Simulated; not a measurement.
AlH$_{2}$ClF$_{2}$: molecular dynamics (part 1 of 3)

System: AlH$_{2}$ClF$_{2}$.
Method: RKS B3LYP/def2-SVP.

It belongs to a series of runs on one base structure; here: dynamics from the highest image of the converged band. Figures and captions count atoms from 1; the log counts them from 0 in places.

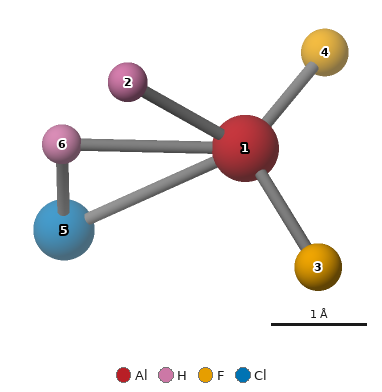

**Figure 1.** The input geometry (ball-and-stick view, seen at a tilt; atoms are numbered from 1 in the order of the input). Sticks mark near contacts. Bond lengths as drawn: Al–Cl 2.39 Å, Al–F 1.66 Å, Al–H 1.65 to 1.93 Å and Cl–H 1.45 Å.

Input:
```yaml
crystal:
  periodic: [false, false, false]
  atoms:
    - { symbol: Al, position_ang: [0.010942, -0.167209, 0.057215] }
    - { symbol: H, position_ang: [0.016515, 0.121015, 1.68083] }
    - { symbol: F, position_ang: [1.437886, 0.140968, -0.726523] }
    - { symbol: F, position_ang: [-1.441565, 0.067103, -0.704875] }
    - { symbol: Cl, position_ang: [0.075352, -2.38611, 0.944646] }
    - { symbol: H, position_ang: [0.049972, -1.156568, 1.716706] }
basis:
  gaussian: { orbitals: def2-SVP }
hamiltonian:
  xc: b3lyp
md:
  timestep: 0.5
  n_steps: 200
  ensemble: nve
  temperature: 300.0
  initial_velocities: maxwell_boltzmann
  seed: 6735
```

Command:
```bash
dft run input.yaml --threads 1 --pin off --max-ram 2048MiB --backend cpu --events-out ev --progress --plain --runs-dir out
```

The program's output:
```
Engine: dft, aarch64-unknown-linux-gnu
Functional definition: B3LYP
  parameter a0 = 0.2
  parameter ax = 0.72
  parameter ac = 0.81
  exchange = (1 - a0 - ax)*slater_x + ax*b88_x + a0*exact_x
  correlation = (1 - ac)*vwn_rpa_c + ac*lyp_c
722 factors; integrals over basis functions are off by at most 3.7e-4 eV
mean field evaluation 1: about -24576.4809 eV, gradient 5.0e1 eV
mean field evaluation 2: about -24568.0805 eV, gradient 9.0e1 eV
mean field evaluation 4: about -24580.3620 eV, gradient 6.9e-1 eV
mean field evaluation 8: about -24580.3726 eV, gradient 1.6e-2 eV
mean field -24580.37262097 eV, -903.3120326458 hartree, gradient 2.9e-5 eV, S^2 0.000000; 0 other end points of the search recorded, 0 dependent functions left out
the calculation of the forces begins
reference -24580.37285082 eV, -903.3120410926 hartree; 25, 25 occupied and 49, 49 virtual orbitals, 722 factors
md step     0: t =     0.00 fs  T =   300.0 K  F+E_penalty+E_count = -24580.37262097 eV  E_kin = 0.155112 eV  conserved = -24580.21750898 eV  (24 SCF iters)
these checks for a lower state are left out or cut short: starts, cluster_reference, orbital_swaps, neighbouring_geometries, increment
722 factors; integrals over basis functions are off by at most 3.7e-4 eV
mean field evaluation 16: about -24580.3620 eV, gradient 3.3e-3 eV
mean field -24580.37185080 eV, -903.3120043426 hartree, gradient 8.1e-6 eV, S^2 0.000000; 0 other end points of the search recorded, 0 dependent functions left out
the calculation of the forces begins
reference -24580.37208051 eV, -903.3120127840 hartree; 25, 25 occupied and 49, 49 virtual orbitals, 722 factors
md step     1: t =     0.50 fs  T =   298.5 K  F+E_penalty+E_count = -24580.37185080 eV  E_kin = 0.154352 eV  conserved = -24580.21749916 eV  (29 SCF iters)
[... from here on the SCF iterations and repeated set-up lines of each step are left out, up to the last step ...]
md step     2: t =     1.00 fs  T =   294.1 K  F+E_penalty+E_count = -24580.36955791 eV  E_kin = 0.152076 eV  conserved = -24580.21748164 eV  (29 SCF iters)
md step     3: t =     1.50 fs  T =   287.3 K  F+E_penalty+E_count = -24580.36600553 eV  E_kin = 0.148548 eV  conserved = -24580.21745797 eV  (28 SCF iters)
md step     4: t =     2.00 fs  T =   278.8 K  F+E_penalty+E_count = -24580.36156383 eV  E_kin = 0.144134 eV  conserved = -24580.21742957 eV  (28 SCF iters)
md step     5: t =     2.50 fs  T =   269.4 K  F+E_penalty+E_count = -24580.35668175 eV  E_kin = 0.139283 eV  conserved = -24580.21739871 eV  (28 SCF iters)
md step     6: t =     3.00 fs  T =   260.1 K  F+E_penalty+E_count = -24580.35185126 eV  E_kin = 0.134483 eV  conserved = -24580.21736812 eV  (28 SCF iters)
md step     7: t =     3.50 fs  T =   251.9 K  F+E_penalty+E_count = -24580.34756823 eV  E_kin = 0.130228 eV  conserved = -24580.21734008 eV  (28 SCF iters)
md step     8: t =     4.00 fs  T =   245.6 K  F+E_penalty+E_count = -24580.34429502 eV  E_kin = 0.126978 eV  conserved = -24580.21731676 eV  (29 SCF iters)
md step     9: t =     4.50 fs  T =   242.0 K  F+E_penalty+E_count = -24580.34242690 eV  E_kin = 0.125127 eV  conserved = -24580.21729997 eV  (28 SCF iters)
md step    10: t =     5.00 fs  T =   241.7 K  F+E_penalty+E_count = -24580.34226540 eV  E_kin = 0.124975 eV  conserved = -24580.21729083 eV  (28 SCF iters)
md step    11: t =     5.50 fs  T =   245.1 K  F+E_penalty+E_count = -24580.34400119 eV  E_kin = 0.126711 eV  conserved = -24580.21729006 eV  (28 SCF iters)
md step    12: t =     6.00 fs  T =   252.2 K  F+E_penalty+E_count = -24580.34770561 eV  E_kin = 0.130408 eV  conserved = -24580.21729783 eV  (29 SCF iters)
md step    13: t =     6.50 fs  T =   263.1 K  F+E_penalty+E_count = -24580.35333120 eV  E_kin = 0.136017 eV  conserved = -24580.21731373 eV  (28 SCF iters)
md step    14: t =     7.00 fs  T =   277.3 K  F+E_penalty+E_count = -24580.36072163 eV  E_kin = 0.143385 eV  conserved = -24580.21733658 eV  (28 SCF iters)
md step    15: t =     7.50 fs  T =   294.5 K  F+E_penalty+E_count = -24580.36963321 eV  E_kin = 0.152269 eV  conserved = -24580.21736410 eV  (28 SCF iters)
md step    16: t =     8.00 fs  T =   314.1 K  F+E_penalty+E_count = -24580.37977290 eV  E_kin = 0.162381 eV  conserved = -24580.21739208 eV  (28 SCF iters)
md step    17: t =     8.50 fs  T =   335.5 K  F+E_penalty+E_count = -24580.39086049 eV  E_kin = 0.173446 eV  conserved = -24580.21741492 eV  (26 SCF iters)
md step    18: t =     9.00 fs  T =   358.4 K  F+E_penalty+E_count = -24580.40271507 eV  E_kin = 0.185290 eV  conserved = -24580.21742495 eV  (29 SCF iters)
md step    19: t =     9.50 fs  T =   382.8 K  F+E_penalty+E_count = -24580.41536058 eV  E_kin = 0.197945 eV  conserved = -24580.21741515 eV  (28 SCF iters)
md step    20: t =    10.00 fs  T =   409.5 K  F+E_penalty+E_count = -24580.42911773 eV  E_kin = 0.211735 eV  conserved = -24580.21738231 eV  (28 SCF iters)
md step    21: t =    10.50 fs  T =   439.6 K  F+E_penalty+E_count = -24580.44463162 eV  E_kin = 0.227300 eV  conserved = -24580.21733201 eV  (28 SCF iters)
md step    22: t =    11.00 fs  T =   474.8 K  F+E_penalty+E_count = -24580.46277418 eV  E_kin = 0.245495 eV  conserved = -24580.21727929 eV  (29 SCF iters)
md step    23: t =    11.50 fs  T =   516.7 K  F+E_penalty+E_count = -24580.48440593 eV  E_kin = 0.267161 eV  conserved = -24580.21724515 eV  (28 SCF iters)
md step    24: t =    12.00 fs  T =   566.3 K  F+E_penalty+E_count = -24580.51006115 eV  E_kin = 0.292815 eV  conserved = -24580.21724619 eV  (28 SCF iters)
md step    25: t =    12.50 fs  T =   623.6 K  F+E_penalty+E_count = -24580.53970687 eV  E_kin = 0.322422 eV  conserved = -24580.21728500 eV  (28 SCF iters)
md step    26: t =    13.00 fs  T =   687.3 K  F+E_penalty+E_count = -24580.57272148 eV  E_kin = 0.355375 eV  conserved = -24580.21734610 eV  (28 SCF iters)
md step    27: t =    13.50 fs  T =   755.7 K  F+E_penalty+E_count = -24580.60813657 eV  E_kin = 0.390732 eV  conserved = -24580.21740431 eV  (28 SCF iters)
md step    28: t =    14.00 fs  T =   827.0 K  F+E_penalty+E_count = -24580.64502685 eV  E_kin = 0.427590 eV  conserved = -24580.21743723 eV  (28 SCF iters)
md step    29: t =    14.50 fs  T =   900.2 K  F+E_penalty+E_count = -24580.68285843 eV  E_kin = 0.465423 eV  conserved = -24580.21743518 eV  (28 SCF iters)
md step    30: t =    15.00 fs  T =   975.2 K  F+E_penalty+E_count = -24580.72164295 eV  E_kin = 0.504239 eV  conserved = -24580.21740390 eV  (28 SCF iters)
md step    31: t =    15.50 fs  T =  1053.1 K  F+E_penalty+E_count = -24580.76185432 eV  E_kin = 0.544494 eV  conserved = -24580.21736068 eV  (28 SCF iters)
md step    32: t =    16.00 fs  T =  1135.0 K  F+E_penalty+E_count = -24580.80416313 eV  E_kin = 0.586835 eV  conserved = -24580.21732788 eV  (28 SCF iters)
md step    33: t =    16.50 fs  T =  1221.9 K  F+E_penalty+E_count = -24580.84908728 eV  E_kin = 0.631761 eV  conserved = -24580.21732652 eV  (28 SCF iters)
md step    34: t =    17.00 fs  T =  1313.8 K  F+E_penalty+E_count = -24580.89666076 eV  E_kin = 0.679290 eV  conserved = -24580.21737059 eV  (28 SCF iters)
md step    35: t =    17.50 fs  T =  1409.5 K  F+E_penalty+E_count = -24580.94621651 eV  E_kin = 0.728755 eV  conserved = -24580.21746137 eV  (28 SCF iters)
md step    36: t =    18.00 fs  T =  1506.3 K  F+E_penalty+E_count = -24580.99637947 eV  E_kin = 0.778799 eV  conserved = -24580.21758026 eV  (26 SCF iters)
md step    37: t =    18.50 fs  T =  1600.8 K  F+E_penalty+E_count = -24581.04536149 eV  E_kin = 0.827674 eV  conserved = -24580.21768792 eV  (28 SCF iters)
md step    38: t =    19.00 fs  T =  1690.1 K  F+E_penalty+E_count = -24581.09156451 eV  E_kin = 0.873829 eV  conserved = -24580.21773517 eV  (28 SCF iters)
md step    39: t =    19.50 fs  T =  1772.8 K  F+E_penalty+E_count = -24581.13430702 eV  E_kin = 0.916615 eV  conserved = -24580.21769213 eV  (28 SCF iters)
md step    40: t =    20.00 fs  T =  1850.2 K  F+E_penalty+E_count = -24581.17423453 eV  E_kin = 0.956652 eV  conserved = -24580.21758252 eV  (28 SCF iters)
md step    41: t =    20.50 fs  T =  1925.3 K  F+E_penalty+E_count = -24581.21293267 eV  E_kin = 0.995445 eV  conserved = -24580.21748783 eV  (28 SCF iters)
md step    42: t =    21.00 fs  T =  2000.3 K  F+E_penalty+E_count = -24581.25173238 eV  E_kin = 1.034239 eV  conserved = -24580.21749312 eV  (28 SCF iters)
md step    43: t =    21.50 fs  T =  2075.1 K  F+E_penalty+E_count = -24581.29050287 eV  E_kin = 1.072890 eV  conserved = -24580.21761243 eV  (28 SCF iters)
md step    44: t =    22.00 fs  T =  2146.3 K  F+E_penalty+E_count = -24581.32748417 eV  E_kin = 1.109713 eV  conserved = -24580.21777076 eV  (28 SCF iters)
md step    45: t =    22.50 fs  T =  2209.7 K  F+E_penalty+E_count = -24581.36039014 eV  E_kin = 1.142522 eV  conserved = -24580.21786783 eV  (28 SCF iters)
md step    46: t =    23.00 fs  T =  2263.0 K  F+E_penalty+E_count = -24581.38788779 eV  E_kin = 1.170036 eV  conserved = -24580.21785188 eV  (28 SCF iters)
md step    47: t =    23.50 fs  T =  2306.6 K  F+E_penalty+E_count = -24581.41036524 eV  E_kin = 1.192621 eV  conserved = -24580.21774392 eV  (28 SCF iters)
md step    48: t =    24.00 fs  T =  2344.1 K  F+E_penalty+E_count = -24581.42961962 eV  E_kin = 1.212011 eV  conserved = -24580.21760848 eV  (28 SCF iters)
md step    49: t =    24.50 fs  T =  2379.6 K  F+E_penalty+E_count = -24581.44785527 eV  E_kin = 1.230341 eV  conserved = -24580.21751440 eV  (28 SCF iters)
md step    50: t =    25.00 fs  T =  2415.8 K  F+E_penalty+E_count = -24581.46659657 eV  E_kin = 1.249089 eV  conserved = -24580.21750777 eV  (28 SCF iters)
md step    51: t =    25.50 fs  T =  2453.1 K  F+E_penalty+E_count = -24581.48596149 eV  E_kin = 1.268367 eV  conserved = -24580.21759454 eV  (28 SCF iters)
md step    52: t =    26.00 fs  T =  2488.8 K  F+E_penalty+E_count = -24581.50454802 eV  E_kin = 1.286807 eV  conserved = -24580.21774107 eV  (28 SCF iters)
md step    53: t =    26.50 fs  T =  2518.4 K  F+E_penalty+E_count = -24581.51999485 eV  E_kin = 1.302120 eV  conserved = -24580.21787533 eV  (28 SCF iters)
md step    54: t =    27.00 fs  T =  2537.9 K  F+E_penalty+E_count = -24581.53012657 eV  E_kin = 1.312213 eV  conserved = -24580.21791343 eV  (28 SCF iters)
md step    55: t =    27.50 fs  T =  2546.1 K  F+E_penalty+E_count = -24581.53424748 eV  E_kin = 1.316436 eV  conserved = -24580.21781146 eV  (26 SCF iters)
md step    56: t =    28.00 fs  T =  2545.6 K  F+E_penalty+E_count = -24581.53378075 eV  E_kin = 1.316162 eV  conserved = -24580.21761859 eV  (28 SCF iters)
md step    57: t =    28.50 fs  T =  2541.5 K  F+E_penalty+E_count = -24581.53150477 eV  E_kin = 1.314035 eV  conserved = -24580.21746951 eV  (28 SCF iters)
md step    58: t =    29.00 fs  T =  2537.7 K  F+E_penalty+E_count = -24581.52958329 eV  E_kin = 1.312104 eV  conserved = -24580.21747921 eV  (28 SCF iters)
md step    59: t =    29.50 fs  T =  2534.2 K  F+E_penalty+E_count = -24581.52790053 eV  E_kin = 1.310265 eV  conserved = -24580.21763584 eV  (28 SCF iters)
md step    60: t =    30.00 fs  T =  2526.7 K  F+E_penalty+E_count = -24581.52423067 eV  E_kin = 1.306419 eV  conserved = -24580.21781134 eV  (28 SCF iters)
md step    61: t =    30.50 fs  T =  2510.9 K  F+E_penalty+E_count = -24581.51609252 eV  E_kin = 1.298214 eV  conserved = -24580.21787863 eV  (28 SCF iters)
md step    62: t =    31.00 fs  T =  2485.0 K  F+E_penalty+E_count = -24581.50262776 eV  E_kin = 1.284824 eV  conserved = -24580.21780386 eV  (29 SCF iters)
md step    63: t =    31.50 fs  T =  2451.4 K  F+E_penalty+E_count = -24581.48513531 eV  E_kin = 1.267492 eV  conserved = -24580.21764297 eV  (29 SCF iters)
md step    64: t =    32.00 fs  T =  2415.2 K  F+E_penalty+E_count = -24581.46623815 eV  E_kin = 1.248753 eV  conserved = -24580.21748555 eV  (29 SCF iters)
md step    65: t =    32.50 fs  T =  2381.0 K  F+E_penalty+E_count = -24581.44849368 eV  E_kin = 1.231091 eV  conserved = -24580.21740237 eV  (29 SCF iters)
md step    66: t =    33.00 fs  T =  2351.5 K  F+E_penalty+E_count = -24581.43324696 eV  E_kin = 1.215820 eV  conserved = -24580.21742712 eV  (29 SCF iters)
md step    67: t =    33.50 fs  T =  2325.9 K  F+E_penalty+E_count = -24581.42012366 eV  E_kin = 1.202583 eV  conserved = -24580.21754098 eV  (29 SCF iters)
md step    68: t =    34.00 fs  T =  2300.9 K  F+E_penalty+E_count = -24581.40732381 eV  E_kin = 1.189644 eV  conserved = -24580.21768017 eV  (29 SCF iters)
md step    69: t =    34.50 fs  T =  2272.3 K  F+E_penalty+E_count = -24581.39264564 eV  E_kin = 1.174892 eV  conserved = -24580.21775346 eV  (29 SCF iters)
md step    70: t =    35.00 fs  T =  2238.2 K  F+E_penalty+E_count = -24581.37491935 eV  E_kin = 1.157233 eV  conserved = -24580.21768670 eV  (29 SCF iters)
md step    71: t =    35.50 fs  T =  2200.3 K  F+E_penalty+E_count = -24581.35511580 eV  E_kin = 1.137628 eV  conserved = -24580.21748739 eV  (29 SCF iters)
md step    72: t =    36.00 fs  T =  2164.1 K  F+E_penalty+E_count = -24581.33618526 eV  E_kin = 1.118913 eV  conserved = -24580.21727224 eV  (29 SCF iters)
md step    73: t =    36.50 fs  T =  2135.5 K  F+E_penalty+E_count = -24581.32130743 eV  E_kin = 1.104116 eV  conserved = -24580.21719130 eV  (29 SCF iters)
md step    74: t =    37.00 fs  T =  2116.7 K  F+E_penalty+E_count = -24581.31169284 eV  E_kin = 1.094397 eV  conserved = -24580.21729554 eV  (25 SCF iters)
md step    75: t =    37.50 fs  T =  2105.0 K  F+E_penalty+E_count = -24581.30585429 eV  E_kin = 1.088370 eV  conserved = -24580.21748422 eV  (30 SCF iters)
md step    76: t =    38.00 fs  T =  2095.5 K  F+E_penalty+E_count = -24581.30105123 eV  E_kin = 1.083445 eV  conserved = -24580.21760664 eV  (30 SCF iters)
md step    77: t =    38.50 fs  T =  2084.8 K  F+E_penalty+E_count = -24581.29551751 eV  E_kin = 1.077932 eV  conserved = -24580.21758552 eV  (30 SCF iters)
md step    78: t =    39.00 fs  T =  2073.7 K  F+E_penalty+E_count = -24581.28964222 eV  E_kin = 1.072189 eV  conserved = -24580.21745308 eV  (30 SCF iters)
md step    79: t =    39.50 fs  T =  2066.0 K  F+E_penalty+E_count = -24581.28552626 eV  E_kin = 1.068227 eV  conserved = -24580.21729960 eV  (30 SCF iters)
md step    80: t =    40.00 fs  T =  2066.4 K  F+E_penalty+E_count = -24581.28560360 eV  E_kin = 1.068391 eV  conserved = -24580.21721212 eV  (30 SCF iters)
md step    81: t =    40.50 fs  T =  2077.3 K  F+E_penalty+E_count = -24581.29126584 eV  E_kin = 1.074027 eV  conserved = -24580.21723905 eV  (30 SCF iters)
md step    82: t =    41.00 fs  T =  2097.9 K  F+E_penalty+E_count = -24581.30208262 eV  E_kin = 1.084705 eV  conserved = -24580.21737801 eV  (30 SCF iters)
md step    83: t =    41.50 fs  T =  2124.1 K  F+E_penalty+E_count = -24581.31584323 eV  E_kin = 1.098268 eV  conserved = -24580.21757573 eV  (30 SCF iters)
md step    84: t =    42.00 fs  T =  2150.1 K  F+E_penalty+E_count = -24581.32941943 eV  E_kin = 1.111679 eV  conserved = -24580.21774066 eV  (30 SCF iters)
md step    85: t =    42.50 fs  T =  2170.9 K  F+E_penalty+E_count = -24581.34021032 eV  E_kin = 1.122429 eV  conserved = -24580.21778158 eV  (30 SCF iters)
md step    86: t =    43.00 fs  T =  2185.2 K  F+E_penalty+E_count = -24581.34752852 eV  E_kin = 1.129856 eV  conserved = -24580.21767252 eV  (30 SCF iters)
md step    87: t =    43.50 fs  T =  2196.0 K  F+E_penalty+E_count = -24581.35294281 eV  E_kin = 1.135441 eV  conserved = -24580.21750161 eV  (30 SCF iters)
md step    88: t =    44.00 fs  T =  2207.8 K  F+E_penalty+E_count = -24581.35893256 eV  E_kin = 1.141508 eV  conserved = -24580.21742497 eV  (30 SCF iters)
md step    89: t =    44.50 fs  T =  2222.4 K  F+E_penalty+E_count = -24581.36658422 eV  E_kin = 1.149052 eV  conserved = -24580.21753251 eV  (30 SCF iters)
md step    90: t =    45.00 fs  T =  2236.8 K  F+E_penalty+E_count = -24581.37428750 eV  E_kin = 1.156530 eV  conserved = -24580.21775709 eV  (30 SCF iters)
md step    91: t =    45.50 fs  T =  2245.0 K  F+E_penalty+E_count = -24581.37870804 eV  E_kin = 1.160768 eV  conserved = -24580.21794050 eV  (25 SCF iters)
md step    92: t =    46.00 fs  T =  2241.9 K  F+E_penalty+E_count = -24581.37711481 eV  E_kin = 1.159142 eV  conserved = -24580.21797241 eV  (29 SCF iters)
md step    93: t =    46.50 fs  T =  2226.5 K  F+E_penalty+E_count = -24581.36905000 eV  E_kin = 1.151193 eV  conserved = -24580.21785746 eV  (29 SCF iters)
md step    94: t =    47.00 fs  T =  2202.2 K  F+E_penalty+E_count = -24581.35631019 eV  E_kin = 1.138631 eV  conserved = -24580.21767927 eV  (29 SCF iters)
md step    95: t =    47.50 fs  T =  2174.2 K  F+E_penalty+E_count = -24581.34169222 eV  E_kin = 1.124160 eV  conserved = -24580.21753271 eV  (29 SCF iters)
md step    96: t =    48.00 fs  T =  2146.9 K  F+E_penalty+E_count = -24581.32750225 eV  E_kin = 1.110022 eV  conserved = -24580.21748042 eV  (29 SCF iters)
md step    97: t =    48.50 fs  T =  2121.7 K  F+E_penalty+E_count = -24581.31455112 eV  E_kin = 1.097016 eV  conserved = -24580.21753502 eV  (29 SCF iters)
md step    98: t =    49.00 fs  T =  2097.1 K  F+E_penalty+E_count = -24581.30195172 eV  E_kin = 1.084295 eV  conserved = -24580.21765657 eV  (29 SCF iters)
md step    99: t =    49.50 fs  T =  2069.5 K  F+E_penalty+E_count = -24581.28776625 eV  E_kin = 1.070004 eV  conserved = -24580.21776200 eV  (29 SCF iters)
md step   100: t =    50.00 fs  T =  2035.8 K  F+E_penalty+E_count = -24581.27032494 eV  E_kin = 1.052568 eV  conserved = -24580.21775721 eV  (29 SCF iters)
md step   101: t =    50.50 fs  T =  1996.1 K  F+E_penalty+E_count = -24581.24967211 eV  E_kin = 1.032074 eV  conserved = -24580.21759776 eV  (29 SCF iters)
md step   102: t =    51.00 fs  T =  1955.1 K  F+E_penalty+E_count = -24581.22819321 eV  E_kin = 1.010844 eV  conserved = -24580.21734903 eV  (28 SCF iters)
md step   103: t =    51.50 fs  T =  1919.4 K  F+E_penalty+E_count = -24581.20959209 eV  E_kin = 0.992426 eV  conserved = -24580.21716654 eV  (28 SCF iters)
md step   104: t =    52.00 fs  T =  1894.2 K  F+E_penalty+E_count = -24581.19657585 eV  E_kin = 0.979403 eV  conserved = -24580.21717319 eV  (28 SCF iters)
md step   105: t =    52.50 fs  T =  1879.4 K  F+E_penalty+E_count = -24581.18906418 eV  E_kin = 0.971723 eV  conserved = -24580.21734116 eV  (28 SCF iters)
md step   106: t =    53.00 fs  T =  1870.4 K  F+E_penalty+E_count = -24581.18458995 eV  E_kin = 0.967069 eV  conserved = -24580.21752119 eV  (28 SCF iters)
md step   107: t =    53.50 fs  T =  1862.3 K  F+E_penalty+E_count = -24581.18048041 eV  E_kin = 0.962898 eV  conserved = -24580.21758285 eV  (28 SCF iters)
md step   108: t =    54.00 fs  T =  1853.5 K  F+E_penalty+E_count = -24581.17582540 eV  E_kin = 0.958321 eV  conserved = -24580.21750479 eV  (29 SCF iters)
```

Run time: the B3LYP/def2-SVP dynamics run behind this (6 atoms in its input) took 7.3 min of wall time on one thread of Arm Neoverse V2, with a peak memory of 0.13 GiB. The host was shared with other jobs. The program was a development build.
